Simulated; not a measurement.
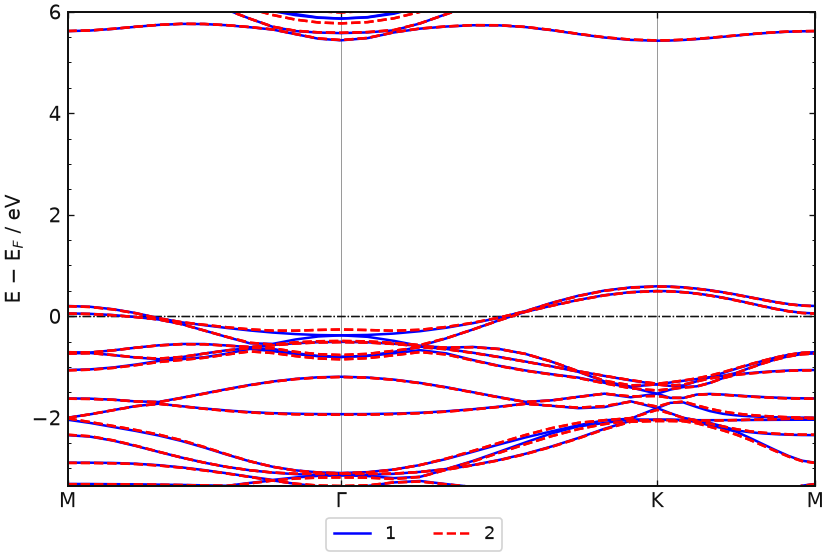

Band structures of a (001) slab cut from RaCl2 (P-3m1), of composition RaCl4 (not the bulk's), ended by Cl planes, 5 atoms in the cell, by two methods on the same cell. Each is counted from its own Fermi level.

Which curve is which? The methods: PBE+D3(BJ)+SOC, PBE+D3(BJ).

1 is PBE+D3(BJ); 2 is PBE+D3(BJ)+SOC. PBE+D3(BJ) gives a metal and PBE+D3(BJ)+SOC gives a metal. Spin-orbit coupling splits levels that are degenerate without it.

Settings. PBE+D3(BJ): DFT PBE+D3(BJ), scalar-relativistic, plane waves, PAW, no spin polarisation, 6×6×1 k mesh, 600 eV cutoff, Gaussian smearing of 0.05 eV. PBE+D3(BJ)+SOC: DFT PBE+D3(BJ), spin-orbit coupling, plane waves, PAW, 6×6×1 k mesh, 600 eV cutoff.

Timing: of two timed runs behind this (inputs of 5 atoms), the shorter took 94 s of wall time and the longer 13 min, on 2 threads of Arm Neoverse V1. The hosts were shared with other jobs. The program was a development build.
